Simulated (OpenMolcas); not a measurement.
# FNO-MP2/3-21G (Cholesky decomposition, virtual fraction 0.6) run of [CuCl2]− (SMILES [Cl][Cu-][Cl])

What is the energy change on altering one bond length of [CuCl2]− at FNO-MP2/3-21G (Cholesky decomposition, virtual fraction 0.6)? 

The results are computed with OpenMolcas 26.06.

6 further runs of the same task are left out: 3 that didn't finish, 3 set aside as unsound or not needed.

## Step 1: The molecule

[CuCl2]− has 3 atoms, charge -1, and is taken as a singlet. SMILES: `[Cl][Cu-][Cl]`. The shape comes from GFN2-xTB, which is rough for such elements, and wasn't checked as a minimum.

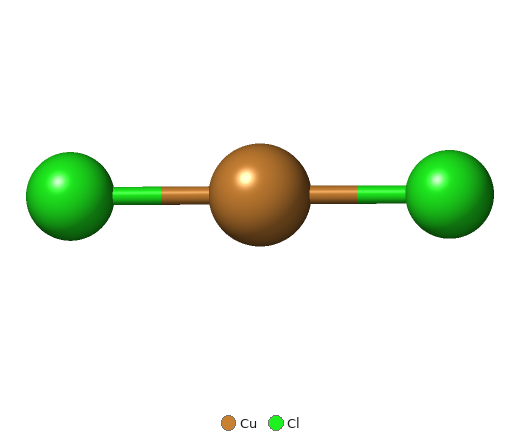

Viewed from a chosen angle; copper orange, chlorine green.

## Step 2: The energy at FNO-MP2/3-21G (Cholesky decomposition, virtual fraction 0.6)

job.input

```
&gateway
 basisset
 Cu.3-21G....
 Cu1 0.002530 0.001450 0.000550 angstrom
 End of Basis
 basisset
 Cl.3-21G....
 Cl2 -0.016800 -0.020410 2.083530 angstrom
 Cl3 0.014270 0.018960 -2.084090 angstrom
 End of Basis

&seward
 medium

&scf
 charge=-1
 prorbitals=0

&mbpt2
 fnomp2=0.6
 domp2
 frozen=15
```

On the command line:

```bash
$ export MOLCAS_MEM=1860
$ pymolcas job.input > job.log
```

The log of the run:

```text
--- Start Module: gateway ---
[...]
--- Stop Module: gateway /rc=_RC_ALL_IS_WELL_ ---
[...]
      Basis functions           55
[...]
--- Start Module: scf ---
[...]
       Convergence after  16 Iterations
[...]
::    Total SCF energy                              -2545.6689226777
[...]
      Total spin, S                                     0.0000000000
[...]
      Total electronic charge=   64.000000
      Total            charge=   -1.000000
[...]
      Dipole Moment (debye):
      Origin of the operator (angstrom)=    0.0005    0.0003    0.0001
                   X=  8.9190E-03               Y=  5.0964E-03               Z=  4.9294E-03           Total=  1.1394E-02
      Center of Charge (angstrom)
[...]
--- Stop Module: scf /rc=_RC_ALL_IS_WELL_ ---
[...]
--- Start Module: mbpt2 ---
[...]
WARNING!
Default frozen orbitals as non valence orbitals is overwritten by user input.
Default values:  16
[...]
       Reference weight ( Cref**2 )         =        0.92517
::    Total MBPT2 energy                            -2545.9156786307
[...]
--- Stop Module: mbpt2 /rc=_RC_ALL_IS_WELL_ ---
[...]
```

Run time: 2.8 s. Hardware: 1 thread of Arm Neoverse V1, shared host.

## Step 3: The distorted shape, same level

job.input

```
&GATEWAY
BasisSet
Cu.3-21G....
Cu1 -0.009210 -0.016060 2.085197 angstrom
End of Basis
BasisSet
Cl.3-21G....
Cl2 -0.028540 -0.037920 4.168177 angstrom
Cl3 0.014270 0.018960 -2.084090 angstrom
End of Basis
&SEWARD
Medium
&SCF
Charge=-1
PrOrbitals=0
&MBPT2
FNOMP2=0.6
DoMP2
Frozen=15
```

On the command line:

```bash
$ export MOLCAS_MEM=1860
$ pymolcas job.input > job.log
```

The log of the run:

```text
--- Start Module: gateway ---
[...]
--- Stop Module: gateway /rc=_RC_ALL_IS_WELL_ ---
[...]
      Basis functions           55
[...]
--- Start Module: scf ---
[...]
       Convergence after  18 Iterations
[...]
::    Total SCF energy                              -2545.5899528219
[...]
      Total spin, S                                     0.0000000000
[...]
      Total electronic charge=   64.000000
      Total            charge=   -1.000000
[...]
      Dipole Moment (debye):
      Origin of the operator (angstrom)=   -0.0081   -0.0126    1.5361
                   X= -3.2133E-02               Y= -6.1786E-02               Z=  8.3987E+00           Total=  8.3990E+00
      Center of Charge (angstrom)
[...]
--- Stop Module: scf /rc=_RC_ALL_IS_WELL_ ---
[...]
--- Start Module: mbpt2 ---
[...]
WARNING!
Default frozen orbitals as non valence orbitals is overwritten by user input.
Default values:  16
[...]
       Reference weight ( Cref**2 )         =        0.92374
::    Total MBPT2 energy                            -2545.8232632634
[...]
--- Stop Module: mbpt2 /rc=_RC_ALL_IS_WELL_ ---
[...]
```

It took 2.8 s on 1 thread of Arm Neoverse V1, shared host.

## Step 4: Outcome

Level: FNO-MP2/3-21G (Cholesky decomposition, virtual fraction 0.6), 15 core orbitals frozen.

```
                                                              quantity           value
                                             first shape: total energy  -2545.91568 Eh
                      first shape: HOMO energy (Hartree–Fock orbitals)        -3.46 eV
                      first shape: LUMO energy (Hartree–Fock orbitals)         6.48 eV
    first shape: HOMO–LUMO gap (to an unbound level, set by the basis)         9.94 eV
             first shape: correlation energy (15 core orbitals frozen)      -246.8 mEh
                                         distorted shape: total energy  -2545.82326 Eh
                  distorted shape: HOMO energy (Hartree–Fock orbitals)        -4.53 eV
                  distorted shape: LUMO energy (Hartree–Fock orbitals)         4.45 eV
distorted shape: HOMO–LUMO gap (to an unbound level, set by the basis)         8.98 eV
         distorted shape: correlation energy (15 core orbitals frozen)      -233.3 mEh
   energy change with the Cu1–Cl3 bond stretched from 2.085 to 4.170 Å        2.515 eV
```

What this shows: With the Cu1–Cl3 bond stretched from 2.085 to 4.170 Å the energy rises by 2.51 eV (58 kcal/mol). The first shape isn't relaxed at this level, so the change isn't measured from a minimum. Mulliken charges (first shape) of the mean-field density run from -0.64 on Cl3 to +0.27 on Cu1; they depend strongly on the basis. Mulliken charges (distorted shape) of the mean-field density run from -0.91 on Cl3 to +0.50 on Cu1.
